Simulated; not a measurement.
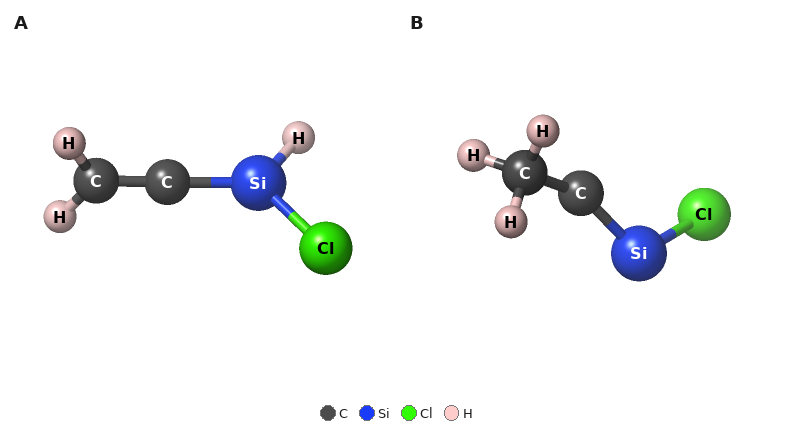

2 stationary structures of one formula. Geometries: PBE0-D4/def2-TZVP. Electronic energies: RHF-CCSD(T) (frozen core)/def2-TZVPP, without zero-point energy. No frequency run is at hand to confirm each as a minimum. Each is one conformer, not always the lowest.

> Rank them by energy, lowest first.

A is lowest (Cs); B lies 25.4 kcal/mol above it (Cs).

Give E(B) − E(A) in kcal/mol at these levels too: RHF-CCSD(T) (frozen core)/def2-TZVPP; r2SCAN-D4/def2-TZVPP; B3LYP-D4/def2-TZVPP; PBE0-D4/def2-TZVPP; ωB97M-V/def2-TZVPP; PBE0-D4/def2-TZVP; PBE-D4/def2-TZVPP.

```tsv
level	E(B) − E(A) (kcal/mol)
RHF-CCSD(T) (frozen core)/def2-TZVPP	+25.4
r2SCAN-D4/def2-TZVPP	+27.4
B3LYP-D4/def2-TZVPP	+28.2
PBE0-D4/def2-TZVPP	+27.8
ωB97M-V/def2-TZVPP	+29.6
PBE0-D4/def2-TZVP	+27.9
PBE-D4/def2-TZVPP	+24.7
```

Timing: 14 timed runs behind this (inputs of 7 atoms) needed 1.5 to 40 s of wall time each (median 3.5 s), on 2 threads of Arm Neoverse V2. The hosts were shared, and the program was a development build.
